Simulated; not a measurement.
PbS: single-point calculation

- system: PbS (P-6m2, 2 atoms in the cell)
- method: DFT, revPBE, plane waves, norm-conserving potentials, no spin polarisation

The structure was built on a prototype by a generator; it need not be a known phase.

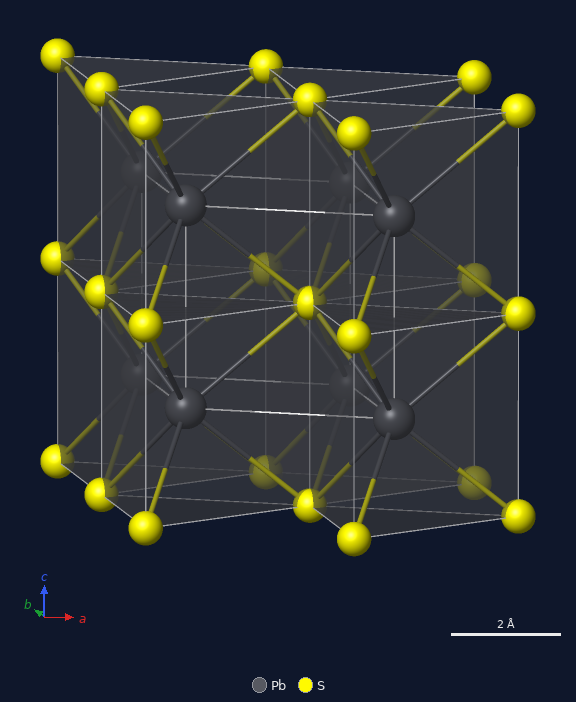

**Figure 1.** The structure as given in the input (polyhedral view of the cell of the calculation, seen at an oblique angle; polyhedra are completed across the faces of the cell). An atom can appear more than once, as a periodic image.

### Results in brief

```csv
quantity,value
outcome,converged
space group (tolerance 0.01 Å),P-6m2 (187)
electrons treated,20
free energy,−2555.0703 eV
Fermi energy,8.281 eV
pressure,2.17 GPa
largest force (length of the vector),under 0.001 eV/Å
hardware,"2 threads of Arm Neoverse V2, 24 GiB of memory available, shared host"
wall time,5.8 s (CPU time 11 s)
peak memory,0.33 GiB
```

Settings chosen away from the usual ones: scf.convergence.dr2_threshold = 1e-09, hamiltonian.xc = "revpbe", hamiltonian.pseudopotentials = {"kind": "nc"}. The program warns: the cutoff is below the recommended one; the SCF threshold is looser than advised for the printed stress. Spin–orbit coupling is left out, which matters for Pb.

### The input
```yaml
crystal:
  lattice:
    - [4.048187894914, -2.886767576527e-11, 0.0]
    - [-2.024093947432, 3.505833556302, 0.0]
    - [0.0, 0.0, 3.7841695152]
  atoms:
    - { symbol: Pb, position: [-3.700743415525e-17, 0.0, 0.0] }
    - { symbol: S, position: [0.6666666666667, 0.3333333333333, 0.5] }
basis:
  ecutwfc: 500
  ecutrho_ratio: 4
kpoints:
  mp_grid: { grid: [10, 10, 10] }
hamiltonian:
  xc: revpbe
  pseudopotentials: { kind: nc }
scf:
  occupations: { method: gaussian, width: 0.05 }
  convergence: { dr2_threshold: 1.0e-09 }
output:
  forces: true
  stress: true
```

Launched with:
```bash
dft run input.yaml --threads 2 --pin off --max-ram 2662MiB --backend cpu --events-out ev --progress --plain --runs-dir out
```

### The program's output
```
Warning: basis.ecutwfc = 500 eV is below the records' recommended 850 eV, and the density's cutoff is lower with it unless basis.ecutrho_ratio is high enough to keep the records' density cutoff: compare with a run at a higher cutoff
Warning: basis.ecutrho_ratio = 4 (ecutrho = 2000 eV) is below the records' recommended 3400 eV
Warning: output.stress: scf.convergence.dr2_threshold = 1e-9 eV is looser than the 2e-10 eV advised for a printed stress (1e-10 eV for each atom of the cell: 2). What an SCF threshold leaves in a stress goes as its square root, and in the free energy as the threshold itself, and one threshold admits the most on a small cell: of the crystals measured, under no hybrid functional and no lock of the moments, on runs that ended without the residual-converged pass, on stresses that held no estimate of that error, the worst erred by over 100 MPa in a component at 1e-7 eV an atom and by under 5 at 1e-10. Set scf.convergence.dr2_threshold to 2e-10 eV or tighter. The threshold is an SCF's pass mark: one that does not reach it within its budget of iterations ends unconverged, or closes short of it on a stop that the run arms, and scf.convergence.dr2_threshold's page says what that costs each kind of run
Engine: dft, aarch64-unknown-linux-gnu
Pseudopotentials: kind: nc
Pseudopotential: Pb, nc, valence charge 14, recommended cutoff 850 eV (normal), Pb.nc.paw
Pseudopotential: S, nc, valence charge 6, recommended cutoff 770 eV (normal), S.nc.paw (PseudoDojo's, or run here from an input of PseudoDojo's: the run reads no file of this project's for it)
Functional definition: revPBE
  parameter kappa = 1.245
  parameter beta = 0.06672455060314922
  exchange = pbe_x(kappa = kappa, mu = beta*pi^2/3)
  correlation = pbe_c(beta = beta)
Crystal: 2 atoms, lattice volume = 53.706 Å³
Basis set: ecut = 500 eV, 1387 PW (Γ), exchange–correlation on 60×60×60 points (8 copies of the dense FFT grid, shifted against one another)
Bands: 14, of which v1, the nominal top of the filled ones, is band 10 counted from 1 (9 counted from 0)
Symmetry: 12 space group operations
Space group: P-6m2 (ITA 187), of the structure as read, at distance tolerance 3.8e-5 Å
k-points: 84 of 1000 (time reversal used)
Non-local potential: Pb, projectors of the file, l = 0: 3, l = 1: 3, l = 2: 2, l = 3: 1
Non-local potential: S, projectors of the file, l = 0: 2, l = 1: 2, l = 2: 2
Initial density: superposition of atomic densities (chi_scale 0.1, normalization cell, long waves kept (reshape's long-wave potential 0.00 eV rms))
Initial wavefunctions: pseudopotential atomic-orbital guess
Functional: x = revpbe(κ = 1.245, μ = 0.2195149727645171), c = pbe(β = 0.06672455060314922)
SCF iter   1: F=—  HF=-2555.477431 eV  |F-HF|=—  |Δ(HF+E_count)|=         —  Δρ=3.82e-2  dr2=1.55e0  ethr=3.10e-3  ⟨swp⟩=15.6  Hψ=14406  notcnv=0
preconditioner: auto → none  [insulator: Δε(μ)=0.447 eV  Ē_g=15.228 eV  σ=0.050 eV  W_gap=1.00  n_scr=8 (ndim 8)  ℏωp=22.7 eV  f_vac=0.000  D(μ)=0.00/eV (n_scr^D=0)  ε∞_Penn≈3.2]
SCF iter   2: F=—  HF=-2555.135836 eV  |F-HF|=—  |Δ(HF+E_count)|=   3.42e-1  Δρ=2.02e-2  dr2=2.90e-1  ethr=3.10e-3  ⟨swp⟩=6.0  Hψ=4308  notcnv=0
SCF iter   3: F=—  HF=-2555.065162 eV  |F-HF|=—  |Δ(HF+E_count)|=   7.07e-2  Δρ=8.40e-3  dr2=2.23e-2  ethr=1.45e-3  ⟨swp⟩=4.8  Hψ=3110  notcnv=0
SCF iter   4: F=—  HF=-2555.070322 eV  |F-HF|=—  |Δ(HF+E_count)|=   5.16e-3  Δρ=1.04e-3  dr2=3.42e-4  ethr=1.11e-4  ⟨swp⟩=4.3  Hψ=3318  notcnv=0
SCF iter   5: F=—  HF=-2555.070296 eV  |F-HF|=—  |Δ(HF+E_count)|=   2.60e-5  Δρ=4.74e-4  dr2=6.83e-5  ethr=1.71e-6  ⟨swp⟩=4.1  Hψ=3133  notcnv=0
SCF iter   6: F=—  HF=-2555.070303 eV  |F-HF|=—  |Δ(HF+E_count)|=   6.77e-6  Δρ=2.21e-4  dr2=1.63e-5  ethr=3.41e-7  ⟨swp⟩=3.8  Hψ=2974  notcnv=0
SCF iter   7: F=—  HF=-2555.070297 eV  |F-HF|=—  |Δ(HF+E_count)|=   6.15e-6  Δρ=4.84e-5  dr2=8.98e-7  ethr=8.17e-8  ⟨swp⟩=2.7  Hψ=2588  notcnv=0
SCF iter   8: F=—  HF=-2555.070297 eV  |F-HF|=—  |Δ(HF+E_count)|=   2.76e-7  Δρ=1.46e-5  dr2=7.12e-8  ethr=4.49e-9  ⟨swp⟩=3.6  Hψ=2500  notcnv=0
SCF iter   9: F=-2555.070297 eV  HF=-2555.070297 eV  |F-HF|=3.91e-11  |Δ(HF+E_count)|=   1.71e-9  Δρ=1.26e-6  dr2=6.38e-10  ethr=5.00e-12  ⟨swp⟩=8.3  Hψ=9297  notcnv=0
SCF 1 converged in 9 iterations: F = -2555.070297 eV  dr2 = 6.38e-10
SCF converged after 9 iterations
Free energy (F): -2555.070297 eV
Harris-Foulkes:  -2555.070297 eV  (|F-HF|=3.91e-11)
Internal energy: -2555.070190 eV  (E = F + TS)
E sigma→0 (E₀):  -2555.070244 eV
Entropy (-TS):   -0.000106 eV (-0.053 meV/atom)
Fermi energy:    8.280869 eV
--- Per-component energies (eV) ---
  E_band       = -56.879583
  E_kinetic    = 1080.131187
  E_local      = -1331.172288  (includes V_loc(G=0)·N_el)
  E_nonlocal   = -264.931848
  E_hartree    = 430.675929
  E_xc         = -978.657041
  E_vxc        = -402.257740  (∫ρ·V_xc dr)
  E_ewald      = -1491.116130
  E_smearing   = -0.000106  (= −TS)
  E_closure    = -0.000000  (closes the sum)
  Σ components = -2555.070297   (vs F -2555.070297, Δ=0.00e0)
--- Forces (eV/Å), atoms counted from 1 ---
  atom   1  Pb     0.00000000    -0.00000000     0.00000000
  atom   2  S      0.00000000     0.00000000     0.00000000
  max |Σ_I F_I| component: 1.36e-16 eV/Å
--- Stress (GPa, compression-positive) ---
        2.204160      -0.000000       0.000000
       -0.000000       2.204160       0.000000
        0.000000       0.000000       2.115092
  P = ⅓ Tr σ = 2.1745 GPa (21.745 kbar)
```
